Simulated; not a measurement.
# Cl₃HSi···C₂H₈NSi (doublet): what the fields show

The calculation's input:

```
crystal:
  periodic: [false, false, false]
  atoms:
    - {symbol: H, position_ang: [-0.757647, -0.092862, 1.659182]}
    - {symbol: C, position_ang: [-1.394298, -1.022134, -0.757983]}
    - {symbol: N, position_ang: [-0.281905, -0.296404, -1.112728]}
    - {symbol: C, position_ang: [-0.496441, 1.087289, -1.476257]}
    - {symbol: Si, position_ang: [1.293362, -1.019691, -0.995863]}
    - {symbol: Si, position_ang: [0.121880, 0.589664, 2.619947]}
    - {symbol: Cl, position_ang: [1.423973, 1.804244, 1.628472]}
    - {symbol: Cl, position_ang: [1.174104, -0.772052, 3.699136]}
    - {symbol: Cl, position_ang: [-0.993313, 1.726852, 3.884528]}
    - {symbol: H, position_ang: [-2.372822, -0.606425, -0.956208]}
    - {symbol: H, position_ang: [-1.285413, -2.081544, -0.568705]}
    - {symbol: H, position_ang: [0.448040, 1.559828, -1.744256]}
    - {symbol: H, position_ang: [-1.174422, 1.158706, -2.334052]}
    - {symbol: H, position_ang: [-0.935661, 1.652708, -0.646255]}
    - {symbol: H, position_ang: [2.270398, -0.028404, -1.505602]}
    - {symbol: H, position_ang: [1.625308, -1.389863, 0.408573]}
    - {symbol: H, position_ang: [1.334659, -2.269912, -1.801932]}
basis:
  gaussian: {orbitals: def2-TZVPP}
magnetization: {spin_polarized: true, initial_magnetization: 1}
hamiltonian: {xc: pbe0, dispersion: d4}
output: {orbitals: {seedname: orbitals}}
```

Launched as:

```sh
dft run in.yaml --threads 11 --pin off --events-out ev --progress --plain --max-ram 174080MiB --backend cuda --devices 0, --max-vram 75GiB
```

The product side of a reaction path; geometry: PBE0-D4/def2-TZVP.

These are results of UKS PBE0-D4/def2-TZVPP, not measurements.

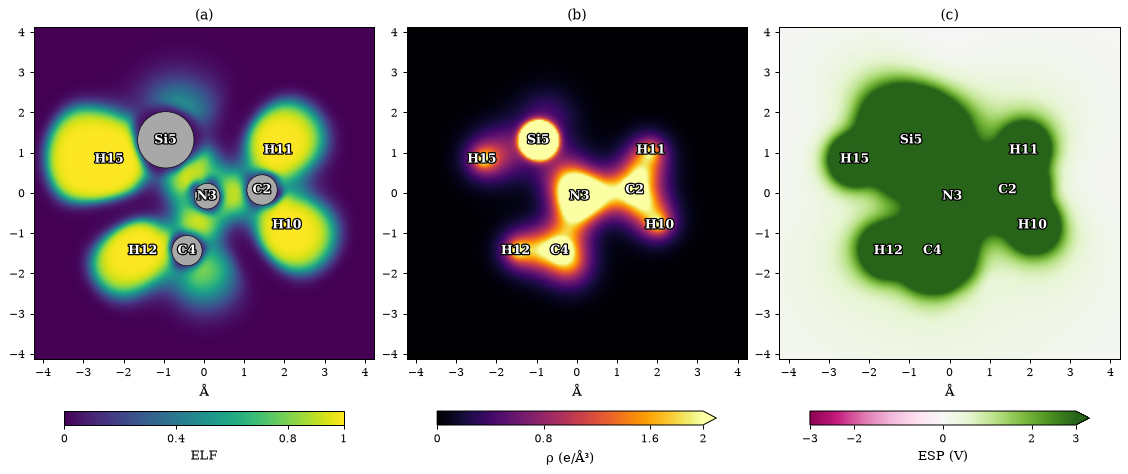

Figure 1. (a) electron localisation function; (b) total electron density; (c) molecular electrostatic potential on the plane of atoms C2, N3 and Si5. Grey discs cover the atomic cores in the ELF map.

**What does the map show?**

The section cuts through C, N, Si and H sites.
C–N (1.37 Å): the density is about 2.3 e/Å³ at the midpoint; the ELF peaks at about 0.90 between the atoms, as expected for a covalent bond.
Si–N (1.74 Å): ρ is about 1.1 e/Å³ halfway; the ELF peaks at about 0.90 between the atoms (a shared but strongly polarised pair).
C–H (1.08 Å): the density is about 2.1 e/Å³ at the midpoint; the ELF climbs to about 1 towards the hydrogen, as it does in any bond to H: a covalent bond by its length.
C–N (1.45 Å): the density is about 1.9 e/Å³ at the midpoint; the ELF peaks at about 0.90 between the atoms: a shared electron pair.
Si–H (1.48 Å): ρ at the midpoint is about 0.82 e/Å³; the ELF climbs to about 1 towards the hydrogen.
The potential has no marked negative region in this plane.

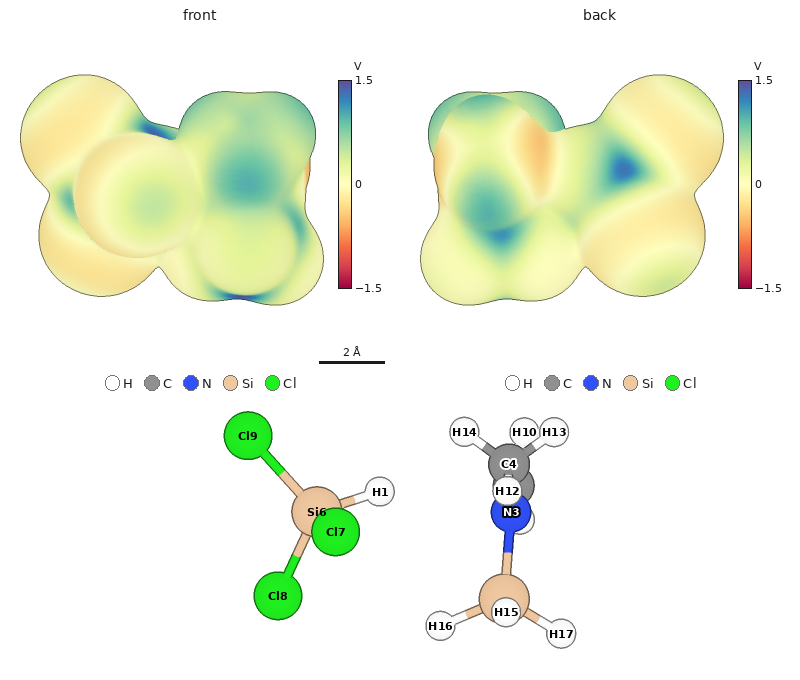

Figure 2. The electrostatic potential painted on the density surface at 0.002 e/bohr³, seen from the front and from behind; red is negative and blue positive. The bare structure is drawn below in the same view.

**Describe the electrostatic potential map.**

The most negative region (about −0.4 V) lies over C2 and N3, the most positive (about +1.3 V) over Si5 and Si6. Cl7 shows a σ-hole: about +0.5 V at the tip opposite its bond, against about −0.1 V on its flanks. Cl8 shows a σ-hole: about +0.4 V at the tip opposite its bond, against about −0.2 V on its flanks. Cl9 shows a σ-hole: about +0.4 V at the tip opposite its bond, against about −0.2 V on its flanks.

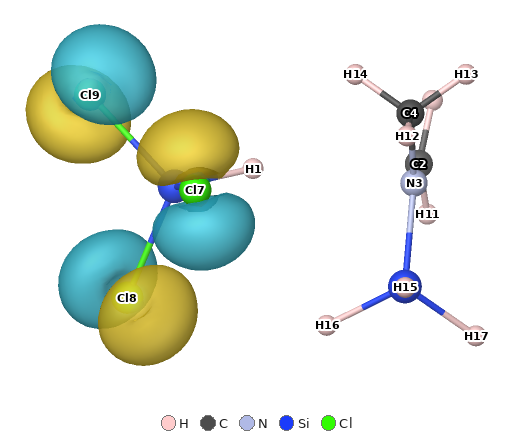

Figure 3. The HOMO−1 (β) at ±0.15 Å⁻³ᐟ² (yellow and cyan are the two phases), seen at an oblique angle.

**Where does this orbital lie, and at what energy?**

By Hirshfeld shares it lies mainly on Cl9 (about 35 %), Cl8 (about 30 %) and Cl7 (about 30 %); largely a combination of lone pairs on Cl9, Cl8 and Cl7. Its energy is −9.27 eV.

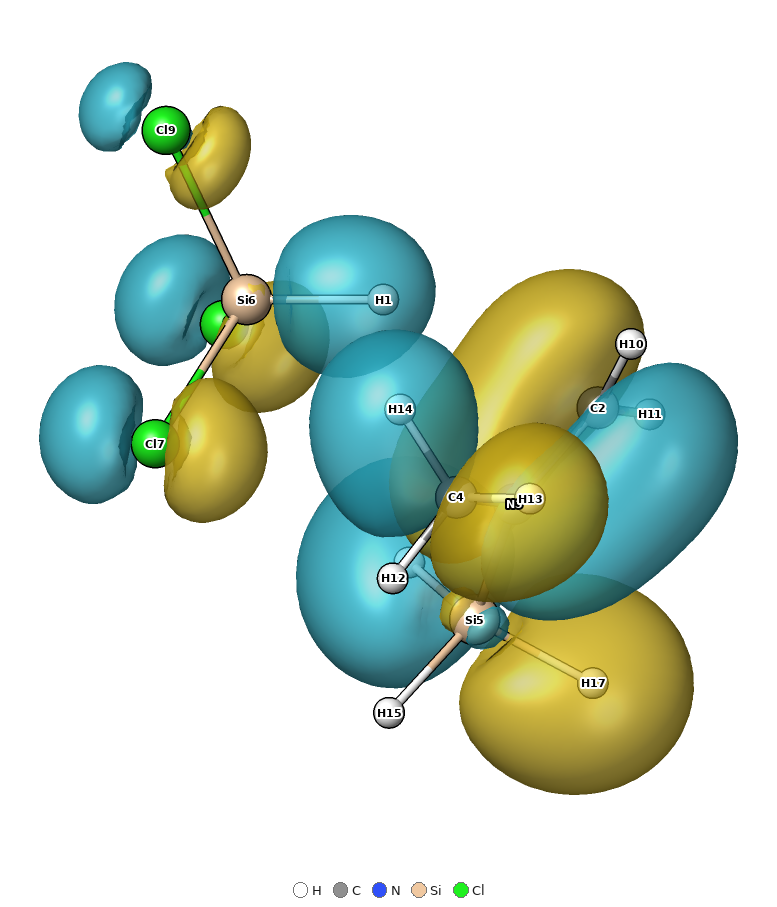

Figure 4. The HOMO−1 (α) at ±0.06 Å⁻³ᐟ² (yellow and cyan are the two phases), seen at an oblique angle.

**Describe this orbital and give its energy.**

Its weight (Hirshfeld) is mainly on N3 (about 20 %), C2 (about 20 %), Si5 (about 15 %), H16 (about 10 %), H17 (about 10 %) and C4 (about 5 %). Its energy is −8.74 eV.

The PBE0-D4/def2-TZVPP run behind this (17 atoms in its input) took 3.6 s of wall time on one NVIDIA H100 GPU, with 11 threads of AMD EPYC 7R13. The host was shared, and the program was a development build.
